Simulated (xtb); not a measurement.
# CH6NPSi (SMILES PN1C[SiH2]1): levels of theory compared

Aim: a comparison of 3 runs (GFN2-xTB, GFN0-xTB, GFN1-xTB) of CH6NPSi. 

The calculation is run with xtb 6.7.1.

8 further runs of the same task are left out: 1 for a known fault of the program, 2 that didn't finish, 5 set aside as unsound or not needed.

### 1 The molecule

CH6NPSi: 10 atoms, total charge 0, spin state singlet. As SMILES, `PN1C[SiH2]1`. Geometry: optimised at GFN2-xTB. This is one conformer, not always the lowest.

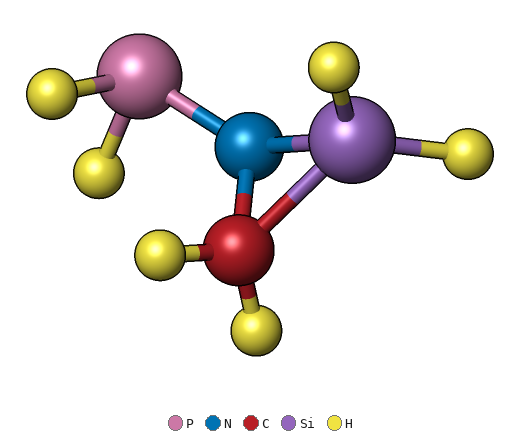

Viewed from a chosen angle; phosphorus pink, nitrogen blue, carbon red, silicon purple, hydrogen yellow.

### 2 Energy and gradient at GFN2-xTB (run 1)

Contents of xcontrol:

```
$chrg 0
$spin 0
$end
```

Contents of coord:

```
$coord
      0.260952280550      3.486488008151     -1.356256439644  p
      0.020125583227      0.316661406704     -1.066183479514  n
     -1.176089950922     -1.050328677328      1.059115903808  c
      1.657516578432     -2.460291133434     -0.518219595156  si
      0.507126902805      4.134664068897      1.226640124756  h
     -2.351726367574      3.953458230807     -1.214564774819  h
     -3.098168186801     -1.641983029687      0.665126904085  h
     -1.003709133834     -0.161269227476      2.902127998633  h
      1.320332746015     -4.234951834331     -2.573674700912  h
      4.020675789060     -2.439201789883      0.881595031660  h
$end
```

Command:

```console
$ xtb coord --grad --gfn2 -I xcontrol --json > xtb.out
```

What it wrote:

```text
* xtb version 6.7.1
[...]
          :  # basis functions                  34          :
[...]
          :  # electrons                        24          :
[...]
          :  Hamiltonian                  GFN2-xTB          :
[...]
          :  net charge                          0          :
          :  unpaired electrons                  0          :
[...]
   *** convergence criteria satisfied after 12 iterations ***
[...]
         ::                     SUMMARY                     ::
         :::::::::::::::::::::::::::::::::::::::::::::::::::::
         :: total energy             -12.338937955719 Eh    ::
         :: gradient norm              0.000917705093 Eh/a0 ::
         :: HOMO-LUMO gap              3.832846996302 eV    ::
         ::.................................................::
         :: SCC energy               -12.460938375646 Eh    ::
         :: -> isotropic ES            0.027151023000 Eh    ::
         :: -> anisotropic ES         -0.002229689677 Eh    ::
         :: -> anisotropic XC          0.006897929881 Eh    ::
         :: -> dispersion             -0.006504132208 Eh    ::
         :: repulsion energy           0.122000419927 Eh    ::
         :: add. restraining           0.000000000000 Eh    ::
         :: total charge              -0.000000000000 e     ::
         :::::::::::::::::::::::::::::::::::::::::::::::::::::
[...]
        12        2.0000           -0.3646601              -9.9229 (HOMO)
        13                         -0.2238056              -6.0901 (LUMO)
[...]
     #   Z          covCN         q      C6AA      α(0)
     1  15          2.930    -0.087   164.207    23.023
     2   7          2.586    -0.296    27.654     7.810
     3   6          3.692    -0.081    22.233     6.747
     4  14          3.601     0.470    98.818    19.092
     5   1          0.976     0.023     2.683     2.560
     6   1          0.976     0.046     2.366     2.404
     7   1          0.925     0.026     2.650     2.546
     8   1          0.925     0.013     2.839     2.635
     9   1          0.922    -0.057     4.276     3.234
    10   1          0.921    -0.056     4.241     3.221
[...]
     #   Z sym  total        # sym  WBO       # sym  WBO       # sym  WBO
 ---------------------------------------------------------------------------
     1  15      3.248 --     2      1.227     6      0.963     5      0.961
     2   7      3.314 --     1      1.227     4      0.996     3      0.979
     3   6      3.930 --     8      0.982     7      0.980     2      0.979
                             4      0.876
     4  14      3.685 --     2      0.996     3      0.876    10      0.873
                             9      0.871
     5   1      0.999 --     1      0.961
     6   1      0.998 --     1      0.963
     7   1      0.999 --     3      0.980
     8   1      1.000 --     3      0.982
     9   1      0.997 --     4      0.871
    10   1      0.997 --     4      0.873
 ---------------------------------------------------------------------------
[...]
molecular dipole:
                 x           y           z       tot (Debye)
 q only:        0.356      -0.858       0.231
   full:        0.209      -0.806       0.505       2.474
molecular quadrupole (traceless):
[...]
          | TOTAL ENERGY              -12.338937955719 Eh   |
          | GRADIENT NORM               0.000917705093 Eh/α |
          | HOMO-LUMO GAP               3.832846996302 eV   |
           -------------------------------------------------
[...]
```

Standard error:

```text
normal termination of xtb
```

Wall time 0.021 s (1 thread of Arm Neoverse V2, shared host).

### 3 Energy and forces at GFN0-xTB (run 2)

xcontrol is that of step 2.

Contents of struc.tmol:

```
$coord
      0.260952280550      3.486488008151     -1.356256439644  p
      0.020125583227      0.316661406704     -1.066183479514  n
     -1.176089950922     -1.050328677328      1.059115903808  c
      1.657516578432     -2.460291133434     -0.518219595156  si
      0.507126902805      4.134664068897      1.226640124756  h
     -2.351726367574      3.953458230807     -1.214564774819  h
     -3.098168186801     -1.641983029687      0.665126904085  h
     -1.003709133834     -0.161269227476      2.902127998633  h
      1.320332746015     -4.234951834331     -2.573674700912  h
      4.020675789060     -2.439201789883      0.881595031660  h
$end
```

Command:

```console
$ xtb struc.tmol --gfn 0 --grad -I xcontrol > run.log 2> xtb.err
```

What it wrote (excerpt; [...] marks lines left out):

```text
* xtb version 6.7.1
[...]
          :  # basis functions                  40          :
[...]
          :  # electrons                        24          :
[...]
 Zeroth order Hamiltonian       ...        0 min,  0.000 sec ( 15.767%)
[...]
         ::                     SUMMARY                     ::
         :::::::::::::::::::::::::::::::::::::::::::::::::::::
         :: total energy             -12.617459815636 Eh    ::
         :: gradient norm              0.031191903425 Eh/a0 ::
         :: HOMO-LUMO gap              4.033307926866 eV    ::
         ::.................................................::
         :: H0 energy                -12.649345060444 Eh    ::
         :: repulsion energy           0.135404547804 Eh    ::
         :: electrostat energy        -0.087901876610 Eh    ::
         :: -> Gsolv                   0.000000000000 Eh    ::
         ::    -> Gsasa                0.000000000000 Eh    ::
         ::    -> Gshift               0.000000000000 Eh    ::
         :: dispersion energy         -0.002717526280 Eh    ::
         :: short-range corr.         -0.012899900106 Eh    ::
         :: add. restraining           0.000000000000 Eh    ::
         :: total charge              -0.000000000000 e     ::
         :::::::::::::::::::::::::::::::::::::::::::::::::::::
[...]
        12        2.0000           -0.4054718             -11.0334 (HOMO)
        13                         -0.2572505              -7.0001 (LUMO)
[...]
          | TOTAL ENERGY              -12.617459815636 Eh   |
          | GRADIENT NORM               0.031191903425 Eh/α |
          | HOMO-LUMO GAP               4.033307926866 eV   |
           -------------------------------------------------
[...]
```

Standard error:

```text
normal termination of xtb
```

Wall time 0.017 s (1 thread of Arm Neoverse V2, shared host).

### 4 Energy and gradient at GFN1-xTB (run 3)

Contents of geom.xyz:

```xyz
10
start
P      0.13809000     1.84497000    -0.71770000
N      0.01065000     0.16757000    -0.56420000
C     -0.62236000    -0.55581000     0.56046000
Si     0.87712000    -1.30193000    -0.27423000
H      0.26836000     2.18797000     0.64911000
H     -1.24448000     2.09208000    -0.64272000
H     -1.63948000    -0.86890000     0.35197000
H     -0.53114000    -0.08534000     1.53574000
H      0.69869000    -2.24104000    -1.36193000
H      2.12765000    -1.29077000     0.46652000
```

Command:

```console
$ xtb geom.xyz --gfn 1 --grad --json | tee xtb.out
```

What it wrote:

```text
* xtb version 6.7.1
[...]
          :  # basis functions                  40          :
[...]
          :  # electrons                        24          :
[...]
          :  Hamiltonian                  GFN1-xTB          :
[...]
          :  net charge                          0          :
          :  unpaired electrons                  0          :
[...]
   *** convergence criteria satisfied after 11 iterations ***
[...]
         ::                     SUMMARY                     ::
         :::::::::::::::::::::::::::::::::::::::::::::::::::::
         :: total energy             -12.995339332955 Eh    ::
         :: gradient norm              0.059427703146 Eh/a0 ::
         :: HOMO-LUMO gap              4.430636502592 eV    ::
         ::.................................................::
         :: SCC energy               -13.109458822072 Eh    ::
         :: -> electrostatic           0.015680109766 Eh    ::
         :: repulsion energy           0.117766189844 Eh    ::
         :: dispersion energy         -0.003646700728 Eh    ::
         :: halogen bond corr.         0.000000000000 Eh    ::
         :: add. restraining           0.000000000000 Eh    ::
         :: total charge              -0.000000000000 e     ::
         :::::::::::::::::::::::::::::::::::::::::::::::::::::
[...]
        12        2.0000           -0.3847936             -10.4708 (HOMO)
        13                         -0.2219707              -6.0401 (LUMO)
[...]
     #   Z sym  total        # sym  WBO       # sym  WBO       # sym  WBO
 ---------------------------------------------------------------------------
     1  15      3.254 --     2      1.144     6      0.985     5      0.983
     2   7      3.334 --     4      1.258     1      1.144     3      0.863
     3   6      3.903 --     4      1.034     7      0.955     8      0.953
                             2      0.863
     4  14      4.296 --     2      1.258     3      1.034     9      0.924
                            10      0.922
     5   1      1.008 --     1      0.983
     6   1      1.010 --     1      0.985
     7   1      1.011 --     3      0.955
     8   1      1.008 --     3      0.953
     9   1      0.996 --     4      0.924
    10   1      0.995 --     4      0.922
 ---------------------------------------------------------------------------
[...]
          | TOTAL ENERGY              -12.995339332955 Eh   |
          | GRADIENT NORM               0.059427703146 Eh/α |
          | HOMO-LUMO GAP               4.430636502592 eV   |
           -------------------------------------------------
[...]
```

Standard error:

```text
normal termination of xtb
```

Wall time 0.021 s (1 thread of Arm Neoverse V2, shared host).

### 5 Overview of the runs

| run | level | energy (Eh) | dipole moment (D) | HOMO energy (eV) | LUMO energy (eV) | wall time |
| --- | --- | --- | --- | --- | --- | --- |
| 1 | GFN2-xTB | -12.338938 | 2.47 | -9.92 | -6.09 | 0.021 s |
| 2 | GFN0-xTB | -12.617460 | 3.48 | -11.03 | -7.00 | 0.017 s |
| 3 | GFN1-xTB | -12.995339 | 2.01 | -10.47 | -6.04 | 0.021 s |

### 6 Outcome

| quantity | value |
| --- | --- |
| run 3: total energy | -12.99534 Eh |
| run 3: dipole moment | 2.01 D |
| run 3: HOMO energy | -10.47 eV |
| run 3: LUMO energy | -6.04 eV |
| run 3: HOMO–LUMO gap | 4.43 eV |
| run 3: dispersion energy | -9.57 kJ/mol |
| run 3: largest force on an atom | 1.837 eV/Å |

In words: The dipole moment (its size) runs from 2.01 D (GFN1-xTB) to 3.48 D (GFN0-xTB). The HOMO–LUMO gap runs from 3.83 eV (GFN2-xTB) to 4.43 eV (GFN1-xTB). Force-field and semi-empirical energies have zeros of their own, so their totals don't compare. All runs together took 0.059 s, the longest 0.021 s.
